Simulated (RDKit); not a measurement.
Single-point calculation of C$_{2}$H$_{7}$AlO$_{2}$S

System: C$_{2}$H$_{7}$AlO$_{2}$S, SMILES CSC[O][AlH][OH].
Method: UFF (RDKit 2026.09.1).

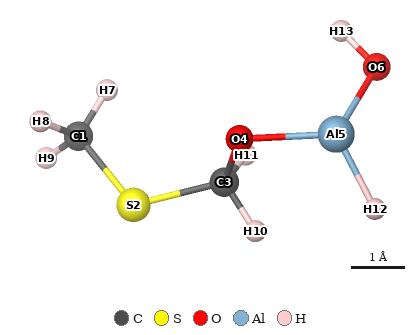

The structure (ball-and-stick view, seen at a tilt; atoms are numbered from 1 in the order of the input). Sticks mark near contacts. Bond lengths as drawn: Al–H 1.61 Å, Al–O 1.85 Å, C–H 1.10 to 1.12 Å, C–O 1.40 Å, C–S 1.79 Å and H–O 1.00 Å.

### Summary

| quantity | value |
| --- | --- |
| outcome | converged |
| total energy | 0.058452 hartree |
| largest force | 2.876 eV/Å |
| hardware | 1 thread of Intel Xeon (Sapphire Rapids), 64 GiB of memory available, shared host |
| peak memory | 0.078 GiB |

### The input (run.py)
```python
# UFF energy with RDKit
import json
import numpy as np
from rdkit import Chem
from rdkit.Chem import AllChem

m = Chem.AddHs(Chem.MolFromSmiles('CSC[O][AlH][OH]'))
params = AllChem.srETKDGv3()
params.randomSeed = 7930
AllChem.EmbedMolecule(m, params)
symbols = [a.GetSymbol() for a in m.GetAtoms()]
start = m.GetConformer().GetPositions().copy()

ff = AllChem.UFFGetMoleculeForceField(m)
e = ff.CalcEnergy()
g = np.array(ff.CalcGrad()).reshape(-1, 3)
print(f"UFF energy {e:.5f} kcal/mol, gradient norm {np.linalg.norm(g):.4f} kcal/mol/angstrom")
json.dump(dict(symbols=symbols, start=start.tolist(), energy=e, gradient=g.tolist()), open("results.json", "w"))
```

Launch command:
```bash
python run.py
```

### Log
```
[18:44:55] UFFTYPER: Warning: hybridization set to SP3 for atom 4
[18:44:55] UFFTYPER: Warning: hybridization set to SP3 for atom 4
UFF energy 36.67937 kcal/mol, gradient norm 121.0564 kcal/mol/angstrom
```

Timing: the RDKit run behind this (13 atoms in its input) took 0.2 s of wall time on one thread of Intel Xeon Platinum 8488C (Sapphire Rapids). The machine was shared, so the time is rough.
